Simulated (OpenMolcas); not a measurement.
Single-point calculation, with input and output: ZnHO (part 1 of 2)

ZnHO, multiplicity 2, computed with CASSCF/ANO-RCC-VDZP, DKH2 (OpenMolcas 26.06).

The geometry comes from this level: GFN2-xTB.

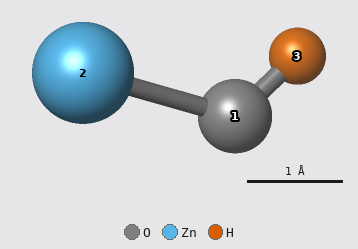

*The structure (ball-and-stick view, seen at a tilt; atoms are numbered from 1 in the order of the input). Sticks mark near contacts.*

Bond lengths as drawn: H–O 0.96 Å and O–Zn 1.82 Å.

## The input
```
&GATEWAY
 Coord=input.xyz
 Basis=ANO-RCC-VDZP
 Group=NoSym

&SEWARD

&RASSCF
 FileOrb=$CurrDir/step2.RasOrb
 Spin=2
 Nactel=9 0 0
 Inactive=15
 Ras2=9
 OrbListing=Nothing

&LOPROP
 NoField
```

## File input.xyz
```
3

O     -0.289700    -0.355670    -0.206630
Zn     1.237150     0.075360     0.689010
H     -0.947450     0.280310    -0.482380
```

Run as:
```bash
export MOLCAS_MEM=1860
pymolcas step4.input > step4.log
```

## Log
```
--- Start Module: gateway ---

                                              &GATEWAY

                       available to each process: 1.9 GB of memory, 1 thread

++    Symmetry information:
      ---------------------

                    Character Table for C1

                             E
                    a        1  x, y, xy, Rz, z, xz, Ry, yz, Rx, I
--

++    Basis set information:
      ----------------------

      Basis set label: O.ANO-RCC...3S2P1D.

      Electronic valence basis set:
      ------------------
      Associated Effective Charge   8.000000 au
      Associated Actual Charge      8.000000 au
      Nuclear Model: Point charge

      Shell  nPrim  nBasis  Cartesian Spherical Contaminant
         s      14       3        X
         p       9       2        X
         d       4       1                 X

      Basis set label: ZN.ANO-RCC...5S4P2D1F.

      Electronic valence basis set:
      ------------------
      Associated Effective Charge  30.000000 au
      Associated Actual Charge     30.000000 au
      Nuclear Model: Point charge

      Shell  nPrim  nBasis  Cartesian Spherical Contaminant
         s      21       5        X
         p      15       4        X
         d      10       2                 X
         f       6       1                 X

      Basis set label: H.ANO-RCC...2S1P.

      Electronic valence basis set:
      ------------------
      Associated Effective Charge   1.000000 au
      Associated Actual Charge      1.000000 au
      Nuclear Model: Point charge

      Shell  nPrim  nBasis  Cartesian Spherical Contaminant
         s       8       2        X
         p       4       1        X
--

++    Molecular structure info:
      -------------------------

                    ************************************************
                    **** Cartesian Coordinates / bohr, angstrom ****
                    ************************************************

     Center  Label                x              y              z                     x              y              z
        1      O1              -0.547454      -0.672119      -0.390474             -0.289700      -0.355670      -0.206630
        2      ZN2              2.337875       0.142410       1.302040              1.237150       0.075360       0.689010
        3      H3              -1.790421       0.529709      -0.911566             -0.947450       0.280310      -0.482380

                    ***************************************
                    *    InterNuclear Distances / bohr    *
                    ***************************************

               1 O1            2 ZN2           3 H3
    1 O1       0.000000
    2 ZN2      3.442845        0.000000
    3 H3       1.805795        4.700306        0.000000

                    *******************************************
                    *    InterNuclear Distances / angstrom    *
                    *******************************************

               1 O1            2 ZN2           3 H3
    1 O1       0.000000
    2 ZN2      1.821875        0.000000
    3 H3       0.955586        2.487295        0.000000
--

            Nuclear Potential Energy             80.52253560 au

--- Stop Module: gateway /rc=_RC_ALL_IS_WELL_ ---

--- Start Module: seward ---

                                              &SEWARD

                       available to each process: 1.9 GB of memory, 1 thread

               SEWARD will generate:
                  Multipole Moment integrals up to order  2
                  Kinetic Energy integrals
                  Nuclear Attraction integrals (point charge)
                  One-Electron Hamiltonian integrals
                  Velocity integrals
                  Relativistic Douglas-Kroll-Hess integrals:
                    - Parametrization         : EXP
                    - DKH order of Hamiltonian: 2
                    - DKH order of Properties : 0
                         - multipole moment operators
                         - electric potential operators
                         - contact operators
                  Orbital angular momentum around (  1.7162  -0.0137   0.9400 )
                  Velocity quadrupole around (  1.7162  -0.0137   0.9400 )
                  Atomic mean-field integrals
                  Two-Electron Repulsion integrals

                   Integrals are discarded if absolute value <: 1.00E-14
                   Integral cutoff threshold is set to       <: 1.00E-16

            Nuclear Potential Energy             80.52253560 au

      Basis set specifications :
      Symmetry species         a
      Basis functions           53

--- Stop Module: seward /rc=_RC_ALL_IS_WELL_ ---
--- Module seward spent 4 seconds ---

--- Start Module: rasscf ---

                                              &RASSCF

                       available to each process: 1.9 GB of memory, 1 thread

      Header of the ONEINT file:
      --------------------------

      OrdInt status: non-squared

      Cartesian coordinates in angstrom:
      -----------------------------------------------------
      No.  Label        X            Y            Z
      -----------------------------------------------------
       1   O1        -0.28970000  -0.35567000  -0.20663000
       2   ZN2        1.23715000   0.07536000   0.68901000
       3   H3        -0.94745000   0.28031000  -0.48238000
      -----------------------------------------------------
      Nuclear repulsion energy =   80.52253560

++    Wave function specifications:
      -----------------------------

      Number of closed shell electrons          30
      Number of electrons in active shells       9
      Max number of holes in RAS1 space          0
      Max nr of electrons in RAS3 space          0
      Number of inactive orbitals               15
      Number of active orbitals                  9
      Number of secondary orbitals              29
      Spin quantum number                      0.5
      State symmetry                             1
--

++    Orbital specifications:
      -----------------------

      Symmetry species                           1
                                                 a
      Frozen orbitals                            0
      Inactive orbitals                         15
      Active orbitals                            9
      RAS1 orbitals                              0
      RAS2 orbitals                              9
      RAS3 orbitals                              0
      Secondary orbitals                        29
      Deleted orbitals                           0
      Number of basis functions                 53
--

++    CI expansion specifications:
      ----------------------------

      Number of CSFs                          8820
      Number of determinants                 15876
      Number of root(s) required                 1
      Root chosen for geometry opt.              1
      CI root used                               1

      highest root included in the CI            1
      max. size of the explicit Hamiltonian    200
--

++    Optimization specifications:
      ----------------------------

      RASSCF algorithm: Conventional
      Maximum number of macro iterations       200
      Maximum number of SX iterations          100
      Threshold for RASSCF energy            1.000E-08
      Threshold for max MO rotation          1.000E-01
      Threshold for max BLB element          1.000E-04
      Level shift parameter                  5.000E-01
      Make Quasi-Newton update
--

      The MO-coefficients are taken from the file:
      step2.RasOrb
      Title: RASSCF average (pseudo-natural) orbitals

      Total molecular charge    0.00

      ************************************************************************************************************************
      *                                            Wave function control section                                             *
      ************************************************************************************************************************

                                         RASSCF iterations: Energy and convergence statistics
                                         ----------------------------------------------------

          iter iter root      energy       change     param      element    value   shift minimum  type update hh:mm:ss
 Nr of preliminary CI iterations:   4
      Total energies have been shifted. Add                -1000.00 au
        1   1    6    1  -869.83704985    0.00E+00   1.40E-04   16  38 1 -3.53E-04*  0.24   0.00    SX    NO    0:00:00
        2   1    6    1  -869.83705003   -1.77E-07*  1.08E-04   12  40 1  8.15E-05   0.24   0.00    SX    NO    0:00:00
        3   1    5    1  -869.83705005   -1.80E-08* -6.90E-05   16  28 1  2.09E-05   0.24   0.00    SX    NO    0:00:00
        4   6    6    1  -869.83705313   -3.08E-06*  1.10E-04   16  38 1  2.68E-04*  0.24   0.00    SX    NO    0:00:00
        5   3    6    1  -869.83705323   -9.92E-08* -1.11E-04   12  40 1  1.31E-04*  0.24   1.47    QN   YES    0:00:00
        6   4    5    1  -869.83705326   -3.54E-08* -4.17E-05   12  40 1 -9.37E-05   0.24   0.80    QN   YES    0:00:00
        7   3    5    1  -869.83705327   -4.96E-09  -6.76E-05   12  40 1  7.78E-05   0.24   0.70    QN   YES    0:00:00
      Convergence after  7 iterations
        8   1    5    1  -869.83705327   -3.59E-09  -6.76E-05   12  40 1  1.91E-05   0.24   0.70    QN   YES    0:00:00

      ************************************************************************************************************************
                                                      Wave function printout:
                       occupation of active orbitals, and spin coupling of open shells (u,d: Spin up or down)
      ************************************************************************************************************************

      Note: transformation to natural orbitals
      has been made, which may change the order of the CSFs.

      printout of CI-coefficients larger than  0.05 for root  1
      energy=   -1869.837053
      conf/sym  111111111     Coeff  Weight
             1  2222u0000  -0.98733 0.97481
           170  2220u2000  -0.08508 0.00724

      Natural orbitals and occupation numbers for root  1
      sym 1:   1.990553   1.991250   1.991280   1.978268   1.001440   0.020913   0.008716   0.008675   0.008905
```

Time and hardware: the OpenMolcas run behind this (3 atoms in its input) needed 8.7 s of wall time on one thread of AMD EPYC 7R43 (Zen 3). The host was shared, so the time is rough.
